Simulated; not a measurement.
**Convergence of a linear-scaling basis for random alloy of the diamond Si-Ge line, x = 0.125 (64 atoms)**

Wanted: errors and times of a linear-scaling basis for random alloy of the diamond Si-Ge line, x = 0.125 (64 atoms). A setting counts as converged where the r.m.s. difference of forces stays under 1 % of the r.m.s. force.

Program: an electronic-structure code. Level of theory: Kohn-Sham DFT, PBE, PAW (set soft_2), plane waves. Results are calculated unless marked as measured.

## Step 1: Set-up

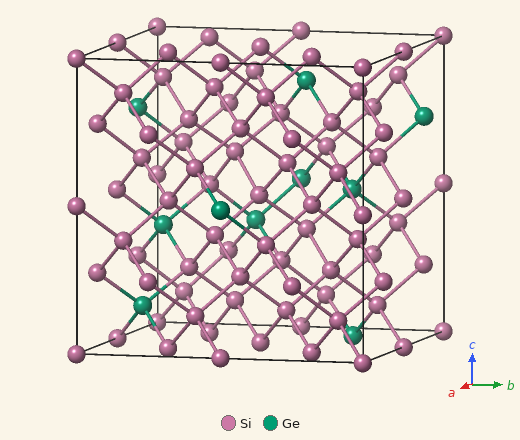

The cell as given, slightly off an axis (silicon pink, germanium teal). Bonds to atoms that aren't drawn are left out. Some periodic images of atoms are drawn too.

The cell holds 64 atoms: 56 Si and 8 Ge. Cell: a = 11.011 Å, b = 11.011 Å, c = 11.011 Å, α = 90.0°, β = 90.0°, γ = 90.0°. It derives from Si (diamond Si-Ge) and Ge, repeated 2×2×2. Diamond Si-Ge: 64 atoms, 8 of 64 Si sites given to Ge at random, cell and internal coordinates interpolated linearly between the end members (Vegard's rule); not relaxed, displaced by a Gaussian of 0.02 Å. Lattice constants are starting values near those of PBE.

Before any run, some limits are plain. The host structure and its lattice constant were typed by rule, without a check against the phase diagram. Only the Γ point is sampled, in a cell whose shortest periodic width is 11 Å.

## Step 2: Plane-wave single point

The first run uses the default basis; a harder plane-wave run follows as the reference for the support functions.

Input file input.yaml:

```yaml
crystal:
  lattice:
    - [11.01075, 0.0, 0.0]
    - [0.0, 11.01075, 0.0]
    - [0.0, 0.0, 11.01075]
  atoms:
    - { symbol: Si, position: [0.00295, 0.99889, 0.99904] }
    - { symbol: Si, position: [0.12305, 0.12657, 0.12082] }
    - { symbol: Si, position: [0.00317, 0.24862, 0.25058] }
    - { symbol: Ge, position: [0.12455, 0.37766, 0.37126] }
    - { symbol: Si, position: [0.24941, 0.9993, 0.25206] }
    - { symbol: Ge, position: [0.373, 0.12469, 0.37341] }
    - { symbol: Si, position: [0.25008, 0.25106, 0.998] }
    - { symbol: Si, position: [0.37708, 0.37664, 0.12591] }
    - { symbol: Si, position: [0.00164, 0.99876, 0.49978] }
    - { symbol: Si, position: [0.1233, 0.12451, 0.62596] }
    - { symbol: Si, position: [0.99874, 0.24928, 0.74875] }
    - { symbol: Si, position: [0.12346, 0.37378, 0.87498] }
    - { symbol: Ge, position: [0.24797, 0.00043, 0.75301] }
    - { symbol: Si, position: [0.37635, 0.12465, 0.87339] }
    - { symbol: Si, position: [0.24864, 0.25307, 0.50009] }
    - { symbol: Si, position: [0.37384, 0.37535, 0.62881] }
    - { symbol: Si, position: [0.00022, 0.50112, 0.00055] }
    - { symbol: Si, position: [0.12436, 0.62292, 0.12437] }
    - { symbol: Si, position: [0.99962, 0.75107, 0.25152] }
    - { symbol: Si, position: [0.12669, 0.87552, 0.37661] }
    - { symbol: Si, position: [0.24863, 0.50228, 0.25093] }
    - { symbol: Si, position: [0.37446, 0.62589, 0.37486] }
    - { symbol: Ge, position: [0.25206, 0.75276, 0.00397] }
    - { symbol: Si, position: [0.37246, 0.87238, 0.12408] }
    - { symbol: Ge, position: [0.00029, 0.50159, 0.50057] }
    - { symbol: Si, position: [0.12133, 0.62444, 0.6265] }
    - { symbol: Si, position: [0.00042, 0.75138, 0.7496] }
    - { symbol: Si, position: [0.12464, 0.87534, 0.87574] }
    - { symbol: Si, position: [0.25036, 0.50022, 0.74878] }
    - { symbol: Ge, position: [0.37569, 0.62522, 0.87705] }
    - { symbol: Ge, position: [0.25218, 0.75034, 0.49932] }
    - { symbol: Si, position: [0.37384, 0.87577, 0.62514] }
    - { symbol: Si, position: [0.49938, 8.0e-05, 0.99887] }
    - { symbol: Ge, position: [0.62627, 0.12419, 0.12722] }
    - { symbol: Si, position: [0.50073, 0.25108, 0.24801] }
    - { symbol: Si, position: [0.62531, 0.37635, 0.37327] }
    - { symbol: Si, position: [0.74952, 6.0e-05, 0.24751] }
    - { symbol: Si, position: [0.87557, 0.12654, 0.37344] }
    - { symbol: Si, position: [0.75064, 0.24762, 0.99993] }
    - { symbol: Si, position: [0.87207, 0.37704, 0.12574] }
    - { symbol: Si, position: [0.49996, 0.99859, 0.50231] }
    - { symbol: Si, position: [0.62857, 0.12163, 0.62725] }
    - { symbol: Si, position: [0.50296, 0.25061, 0.74782] }
    - { symbol: Si, position: [0.62657, 0.37467, 0.8739] }
    - { symbol: Si, position: [0.74777, 0.001, 0.75144] }
    - { symbol: Si, position: [0.87387, 0.12595, 0.87292] }
    - { symbol: Si, position: [0.75146, 0.25008, 0.49966] }
    - { symbol: Si, position: [0.87482, 0.37658, 0.62636] }
    - { symbol: Si, position: [0.50096, 0.50025, 0.00014] }
    - { symbol: Si, position: [0.62612, 0.62542, 0.12624] }
    - { symbol: Si, position: [0.49944, 0.74558, 0.25189] }
    - { symbol: Si, position: [0.62897, 0.8758, 0.37482] }
    - { symbol: Si, position: [0.74975, 0.49978, 0.25003] }
    - { symbol: Si, position: [0.87296, 0.62406, 0.37319] }
    - { symbol: Si, position: [0.75045, 0.74946, 0.0009] }
    - { symbol: Si, position: [0.87468, 0.87679, 0.12539] }
    - { symbol: Si, position: [0.50398, 0.49656, 0.49882] }
    - { symbol: Si, position: [0.62664, 0.62959, 0.62455] }
    - { symbol: Si, position: [0.50008, 0.74959, 0.75242] }
    - { symbol: Si, position: [0.62448, 0.87624, 0.87442] }
    - { symbol: Si, position: [0.74769, 0.50057, 0.75091] }
    - { symbol: Si, position: [0.87735, 0.6248, 0.87388] }
    - { symbol: Si, position: [0.75102, 0.75044, 0.50051] }
    - { symbol: Si, position: [0.87487, 0.87711, 0.62567] }
kpoints:
  mp_grid: { grid: [1, 1, 1] }
hamiltonian:
  xc: pbe
scf:
  occupations: { method: fermi_dirac, width: 0.05 }
output:
  forces: true
  stress: true
  populations: true
  dos:
    method: { smearing: { sigma: 0.1 } }
    de: 0.1
    projected: { site_lists: { Ge: [Ge], Si: [Si] } }
  eigenvalues: true
  write_density: true
  write_potential: true
  volumetric_format: npy
```

The run is started by

```sh
dft run input.yaml --threads 4 --pin off --max-ram 8192MiB --backend cpu --events-out ev --progress --plain --runs-dir out
```

Numbers of over 12 decimals in the logs are rounded to 6 here.

The log of the run:

```text
Engine: dft, aarch64-unknown-linux-gnu
Pseudopotentials: kind: paw
Pseudopotential: Si, paw, valence charge 4, recommended cutoff 420 eV (normal), Si.paw
Pseudopotential: Ge, paw, valence charge 14, recommended cutoff 420 eV (normal), Ge.paw
[... 5 lines on functional and potentials left out ...]
Crystal: 64 atoms, lattice volume = 1334.906 Å³
Basis set: ecut = 420 eV, 26001 PW (Γ), exchange–correlation on 150×150×150 points (8 copies of the dense FFT grid, shifted against one another)
Bands: 232, of which v1, the nominal top of the filled ones, is band 168 counted from 1 (167 counted from 0)
Symmetry: 1 space group operations
Space group: P1 (ITA 1), of the structure as read, at distance tolerance 1.1e-4 Å
k-points: 1
[... 5 lines on functional and potentials left out ...]
Initial density: superposition of atomic densities (neutral atoms: chi_scale 0, normalization atom), corrected by the library's trained network
Initial wavefunctions: pseudopotential atomic-orbital guess
Functional: x = pbe(κ = 0.804, μ = 0.219515), c = pbe(β = 0.066725)
SCF iter   1: F=—  HF=-69957.255048 eV  |F-HF|=—  |Δ(HF+E_count)|=         —  Δρ=1.85e-3  dr2=7.74e-2  ethr=1.77e-3  ⟨swp⟩=7.0  Hψ=1114  notcnv=0  defer=20
preconditioner: auto → Resta (q_TF=auto, 2.168 Å⁻¹)  ε∞=5.2  [insulator: Δε(μ)=0.640 eV  Ē_g=7.903 eV  σ=0.050 eV  W_gap=1.00  n_scr=250 (ndim 8)  ℏωp=16.3 eV  f_vac=0.000  D(μ)=0.26/eV (n_scr^D=0)  ε∞_Penn≈5.2]
SCF iter   2: F=—  HF=-69957.241227 eV  |F-HF|=—  |Δ(HF+E_count)|=   1.38e-2  Δρ=1.16e-3  dr2=2.92e-2  ethr=2.30e-5  ⟨swp⟩=2.0  Hψ=305  notcnv=0  defer=32
SCF iter   3: F=—  HF=-69957.239853 eV  |F-HF|=—  |Δ(HF+E_count)|=   1.37e-3  Δρ=5.68e-4  dr2=3.99e-3  ethr=8.69e-6  ⟨swp⟩=2.0  Hψ=368  notcnv=0  defer=32
SCF iter   4: F=—  HF=-69957.236512 eV  |F-HF|=—  |Δ(HF+E_count)|=   3.34e-3  Δρ=1.71e-4  dr2=3.19e-4  ethr=1.19e-6  ⟨swp⟩=2.0  Hψ=368  notcnv=0  defer=32
SCF iter   5: F=—  HF=-69957.236877 eV  |F-HF|=—  |Δ(HF+E_count)|=   3.65e-4  Δρ=5.37e-5  dr2=4.50e-5  ethr=9.50e-8  ⟨swp⟩=2.0  Hψ=373  notcnv=0  defer=32
SCF iter   6: F=—  HF=-69957.236342 eV  |F-HF|=—  |Δ(HF+E_count)|=   5.35e-4  Δρ=8.50e-6  dr2=1.06e-6  ethr=1.34e-8  ⟨swp⟩=2.0  Hψ=374  notcnv=0  defer=32
SCF iter   7: F=—  HF=-69957.236344 eV  |F-HF|=—  |Δ(HF+E_count)|=   2.17e-6  Δρ=2.94e-6  dr2=1.28e-7  ethr=3.16e-10  ⟨swp⟩=2.0  Hψ=374  notcnv=0  defer=32
SCF iter   8: F=-69957.236344 eV  HF=-69957.236344 eV  |F-HF|=8.29e-10  |Δ(HF+E_count)|=   2.39e-8  Δρ=9.56e-7  dr2=1.02e-8  ethr=2.98e-11  ⟨swp⟩=22.0  Hψ=2210  notcnv=0
SCF 1 converged in 8 iterations: F = -69957.236344 eV  dr2 = 1.02e-8
  greatest PAW one-centre occupation: 0.998 electrons in one spin orbital (limit 2), on the Ge atom at site 22 (counted from 0), in its partial waves of l = 2
SCF converged after 8 iterations
Free energy (F): -69957.236344 eV
Harris-Foulkes:  -69957.236344 eV  (|F-HF|=8.29e-10)
Internal energy: -69957.230380 eV  (E = F + TS)
E sigma→0 (E₀):  -69957.233362 eV
Entropy (-TS):   -0.005964 eV (-0.093 meV/atom)
Fermi energy:    6.688229 eV
--- Per-component energies (eV) ---
  E_band       = -1095.473941
  E_kinetic    = 3151.374825
  E_local      = -28071.172775  (includes V_loc(G=0)·N_el)
  E_nonlocal   = 4798.016521
  E_hartree    = 12404.832632
  E_xc         = -3686.698890
  E_vxc        = -3124.481827  (∫ρ·V_xc dr)
  E_paw        = -44883.890020  (= ΣΔE_a)
  E_vpaw       = -2658.879060  (= ΣTr[D̂ρ^β])
  E_aug_tail   = 0.002205  (compensation charges beyond the density's cutoff)
  E_ewald      = -13669.694878
  E_smearing   = -0.005964  (= −TS)
  E_closure    = -0.000000  (closes the sum)
  Σ components = -69957.236344   (vs F -69957.236344, Δ=0.00e0)
--- Forces (eV/Å), atoms counted from 1 ---
  atom   1  Si    -0.67756943     0.21238429    -0.09575707
  atom   2  Si     0.52766887    -0.23433804     0.43660579
  atom   3  Si    -0.77710678     0.08564375    -0.65241714
  atom   4  Ge     0.29747575    -0.42050700     0.31025532
  atom   5  Si    -0.44895487    -0.13588529    -0.88644787
  atom   6  Ge     0.39337255     0.25226230     0.40669275
  atom   7  Si     0.26246577    -0.00257034     0.15555553
  atom   8  Si    -0.37390748    -0.00066720    -0.14479922
  atom   9  Si    -0.28332955     0.26651191    -0.01892308
  atom  10  Si    -0.01975703     0.38276047    -0.43080914
  atom  11  Si    -0.02574805     0.15532674     0.06957704
  atom  12  Si     0.10610432     0.19073259    -0.15947943
  atom  13  Ge     0.17640090     0.01359828    -0.39755422
  atom  14  Si     0.25967106     0.50538123     0.32050971
[...]
atom  63  Si     0.21325934     0.15540124    -0.14444606
  atom  64  Si    -0.00921319    -0.09777011    -0.00972150
  max |Σ_I F_I| component: 1.68e-6 eV/Å
--- Stress (GPa, compression-positive) ---
        0.573308       0.130762      -0.098454
        0.130762       0.587836       0.176043
       -0.098454       0.176043       0.577870
  P = ⅓ Tr σ = 0.5797 GPa (5.797 kbar)
--- Band table (eV) ---
  k-point 0: bands = ["-17.9980", "-17.9964", "-17.9019", "-17.9009", [... 216 levels ...], "10.6394", "10.6441", "10.6649", "10.6677", "10.7048", "10.7116", "10.9099", "10.9393", "10.9639", "10.9812", "10.9912", "11.0055"]
--- Löwdin populations: 64 sites ---
  site symbol       q [e]
     0     Si      3.9673
     1     Si      3.9678
     2     Si      3.9405
[...]
63     Si      3.9655
  spilling = 0.006477 (of n_electrons = 336.000000)
```

Wall time 11 s (4 threads of Arm Neoverse V2, shared host); peak memory 1.2 GiB; 42 s of CPU time.

The run gave:

```yaml
free_energy: -69957.2363 eV
free_energy_per_atom: -1093.0818 eV/atom
scf_cycles: 8
pressure: 0.5797 GPa
r_m_s_force_component: 0.3496 eV/Å
longest_force: 1.631 eV/Å
fermi_energy: 6.688 eV
spacing_of_highest_filled_and_lowest_empty_level: 0.6232 eV
spilling_of_the_projection: 0.006477
```

The r.m.s. force component of 0.35 eV/Å sets the scale for the differences below.

## Step 3: Plane waves at 750 eV (750 eV)

A harder cutoff gives the support functions a reference with less basis error.

input.yaml, the sections that differ from step 2:

```yaml
output:
  forces: true
  eigenvalues: true
basis:
  ecutwfc: "750 eV"
# crystal, kpoints, hamiltonian, scf: as in step 2
```

The log of the run:

```text
[...]
Crystal: 64 atoms, lattice volume = 1334.906 Å³
Basis set: ecut = 750 eV, 62213 PW (Γ), exchange–correlation on 200×200×200 points (8 copies of the dense FFT grid, shifted against one another)
Bands: 232, of which v1, the nominal top of the filled ones, is band 168 counted from 1 (167 counted from 0)
Symmetry: 1 space group operations
[...]
k-points: 1
[...]
SCF iter   1: F=—  HF=-69957.278888 eV  |F-HF|=—  |Δ(HF+E_count)|=         —  Δρ=1.85e-3  dr2=7.78e-2  ethr=1.77e-3  ⟨swp⟩=7.0  Hψ=1114  notcnv=0  defer=21
[...]
SCF iter   3: F=—  HF=-69957.263542 eV  |F-HF|=—  |Δ(HF+E_count)|=   1.56e-3  Δρ=5.48e-4  dr2=3.61e-3  ethr=8.68e-6  ⟨swp⟩=2.0  Hψ=367  notcnv=0  defer=3
automatic band count: iteration 3 solves 203 bands in place of 232: the levels show a gap, and the empty bands left out lie too high to hold charge; the band table lists the bands solved (type scf.n_extra_bands for more)
SCF iter   4: F=—  HF=-69957.260346 eV  |F-HF|=—  |Δ(HF+E_count)|=   3.20e-3  Δρ=1.68e-4  dr2=3.21e-4  ethr=1.07e-6  ⟨swp⟩=2.0  Hψ=368  notcnv=0  defer=3
[...]
SCF iter   8: F=-69957.260123 eV  HF=-69957.260123 eV  |F-HF|=1.18e-8  |Δ(HF+E_count)|=   3.39e-8  Δρ=1.02e-6  dr2=1.10e-8  ethr=2.98e-11  ⟨swp⟩=13.0  Hψ=1088  notcnv=0
SCF 1 converged in 8 iterations: F = -69957.260123 eV  dr2 = 1.10e-8
[...]
SCF converged after 8 iterations
Free energy (F): -69957.260123 eV
[...]
Internal energy: -69957.254159 eV  (E = F + TS)
E sigma→0 (E₀):  -69957.257141 eV
Entropy (-TS):   -0.005964 eV (-0.093 meV/atom)
Fermi energy:    6.688115 eV
[...]
Σ components = -69957.260123   (vs F -69957.260123, Δ=0.00e0)
--- Forces (eV/Å), atoms counted from 1 ---
  atom   1  Si    -0.67757361     0.21241077    -0.09573878
  atom   2  Si     0.52759814    -0.23435237     0.43649638
  atom   3  Si    -0.77713207     0.08551512    -0.65249483
  atom   4  Ge     0.29752406    -0.42052878     0.31023816
[...]
atom  64  Si    -0.00919253    -0.09778173    -0.00973595
  max |Σ_I F_I| component: 1.99e-6 eV/Å
--- Band table (eV) ---
[...]
```

Wall time 14 s (4 threads); peak memory 2.5 GiB.

Forces differ from the reference by 0.048 meV/Å r.m.s., 0.014 % of their size, well within a tolerance of 1 %; the energy by -0.37 meV/atom.

## Step 4: Support functions medium

With localised support functions most steps grow linearly with size, though the diagonalisation grows faster unless the density matrix is cut; this run measures error and cost at this size. Besides, the program derives a nominal cutoff of 420 eV for this run, against the reference's 750.

This step: Kohn-Sham DFT, PBE, PAW (set soft_2), localised support functions (medium).

input.yaml, the sections that differ from step 3:

```yaml
scf:
  occupations: { method: fermi_dirac, width: 0.05 }
  eigensolver: { kind: { support_functions: { accuracy: medium } } }
  max_iter: 150
# crystal, kpoints, hamiltonian, output: as in step 3
# basis: removed
```

The log of the run:

```text
Warning: scf.eigensolver.kind.support_functions: disabling space-group detection — the functions' gradient is summed over unrotated k-points, so no spatial operation reduces the k-mesh or symmetrises the density; time reversal is kept, so that k and −k are solved as one point where they differ and the mesh holds both, and exact exchange and, on two spinor components, a DFT+U term hold to it where the run has them: [...]
settings of this run that can trade accuracy for cost: scf.eigensolver.kind.support_functions [...]
[...]
Crystal: 64 atoms, lattice volume = 1334.906 Å³
Basis set: ecut = 420 eV, 26001 PW (Γ), exchange–correlation on 150×150×150 points (8 copies of the dense FFT grid, shifted against one another)
Bands: 202, of which v1, the nominal top of the filled ones, is band 168 counted from 1 (167 counted from 0)
Symmetry: 1 space group operations
k-points: 1
[...]
SCF iter   1: F=—  HF=-69949.083510 eV  |F-HF|=—  |Δ(HF+E_count)|=         —  Δρ=3.92e-2  dr2=1.95e1  ethr=1.00e-1
[...]
SCF iter  10: F=—  HF=-69957.256013 eV  |F-HF|=—  |Δ(HF+E_count)|=   8.49e-4  Δρ=1.67e-5  dr2=1.65e-6  ethr=1.95e-9  κ⁻¹=7.0e-7(r=7)
SCF iter  11: F=-69957.256662 eV  HF=-69957.256662 eV  |F-HF|=6.08e-7  |Δ(HF+E_count)|=   6.50e-4  Δρ=4.78e-6  dr2=1.85e-7  ethr=4.92e-10
SCF 1 converged in 11 iterations: F = -69957.263540 eV  dr2 = 1.85e-7
[...]
SCF converged after 11 iterations
Stability not checked: this state was not tested for a lower state beside it, because the mixer in use, unlike msr1, does not test its closes by its own steps (another_mixer; see scf.mixing.algorithm and scf.lower_state_search)
Free energy (F): -69957.263540 eV
[...]
Internal energy: -69957.257584 eV  (E = F + TS)
E sigma→0 (E₀):  -69957.260562 eV
Entropy (-TS):   -0.005956 eV (-0.093 meV/atom)
Fermi energy:    6.688214 eV
[...]
Σ components = -69957.263540   (vs F -69957.263540, Δ=0.00e0)
--- Forces (eV/Å), atoms counted from 1 ---
  atom   1  Si    -0.67754477     0.21238146    -0.09576044
  atom   2  Si     0.52768231    -0.23436189     0.43647124
  atom   3  Si    -0.77704860     0.08536675    -0.65267908
  atom   4  Ge     0.29723700    -0.42044021     0.31027293
[...]
atom  64  Si    -0.00923148    -0.09782289    -0.00963201
  max |Σ_I F_I| component: 6.03e-4 eV/Å
--- Band table (eV) ---
[...]
```

Elapsed: 62 s, on 4 threads; peak memory 2.7 GiB; 4 min of CPU time.

The program notes that the band table was not solved further than the SCF left it and it switched symmetry off.

Keys that differ from the reference: basis.ecutwfc removed, support_functions.accuracy = "medium" and scf.max_iter = 150.

Forces differ from the reference by 0.094 meV/Å r.m.s., 0.027 % of their size, well within a tolerance of 1 %; the energy by -0.053 meV/atom. It took 4.3 times the reference's time (shared host, so rough). The two runs also began from different starting densities, which bears on cycles and time.

## Step 5: Support functions low

The cell is solved in localised support functions. Besides, the program derives a nominal cutoff of 420 eV for this run, against the reference's 750.

This step: Kohn-Sham DFT, PBE, PAW (set soft_2), localised support functions (low).

input.yaml, the sections that differ from step 4:

```yaml
scf:
  occupations: { method: fermi_dirac, width: 0.05 }
  eigensolver: { kind: { support_functions: { accuracy: low } } }
  max_iter: 150
# crystal, kpoints, hamiltonian, output: as in step 4
```

The log of the run:

```text
[...]
Crystal: 64 atoms, lattice volume = 1334.906 Å³
Basis set: ecut = 420 eV, 26001 PW (Γ), exchange–correlation on 150×150×150 points (8 copies of the dense FFT grid, shifted against one another)
Bands: 202, of which v1, the nominal top of the filled ones, is band 168 counted from 1 (167 counted from 0)
Symmetry: 1 space group operations
k-points: 1
[...]
SCF iter   1: F=—  HF=-69949.083510 eV  |F-HF|=—  |Δ(HF+E_count)|=         —  Δρ=3.92e-2  dr2=1.95e1  ethr=1.00e-1
[...]
SCF iter   9: F=—  HF=-69957.255163 eV  |F-HF|=—  |Δ(HF+E_count)|=   1.16e-3  Δρ=3.34e-5  dr2=6.54e-6  ethr=1.51e-8  κ⁻¹=6.5e-7(r=7)
SCF iter  10: F=-69957.256008 eV  HF=-69957.256013 eV  |F-HF|=4.60e-6  |Δ(HF+E_count)|=   8.49e-4  Δρ=1.67e-5  dr2=1.65e-6  ethr=1.95e-9
SCF 1 converged in 10 iterations: F = -69957.263538 eV  dr2 = 1.65e-6
[...]
SCF converged after 10 iterations
[...]
Free energy (F): -69957.263538 eV
[...]
Internal energy: -69957.257582 eV  (E = F + TS)
E sigma→0 (E₀):  -69957.260560 eV
Entropy (-TS):   -0.005957 eV (-0.093 meV/atom)
Fermi energy:    6.688195 eV
[...]
Σ components = -69957.263538   (vs F -69957.263538, Δ=0.00e0)
--- Forces (eV/Å), atoms counted from 1 ---
  atom   1  Si    -0.67756359     0.21237782    -0.09575967
  atom   2  Si     0.52768054    -0.23435671     0.43646301
  atom   3  Si    -0.77702542     0.08539496    -0.65267027
  atom   4  Ge     0.29721825    -0.42045931     0.31023534
[...]
atom  64  Si    -0.00923945    -0.09781304    -0.00961299
  max |Σ_I F_I| component: 5.79e-4 eV/Å
--- Band table (eV) ---
[...]
```

Elapsed: 55 s, on 4 threads; peak memory 2.7 GiB; 3.6 min of CPU time.

Keys that differ from the reference: basis.ecutwfc removed, support_functions.accuracy = "low" and scf.max_iter = 150.

Forces differ from the reference by 0.095 meV/Å r.m.s., 0.027 % of their size, well within a tolerance of 1 %; the energy by -0.053 meV/atom. It took 3.8 times the reference's time (shared host, so rough). The two runs also began from different starting densities, which bears on cycles and time.

(Continued in part 2 of 3.)

[Logs are printed without paths, hosts, clocks, repeated set-up lines and the standing remarks that a program may print on its own settings, such as how far it seeks lower states.]

[Hosts, paths, dates, database ids (printed as entryN), source tags and the programs' standing remarks are cut or masked in the printed files.]
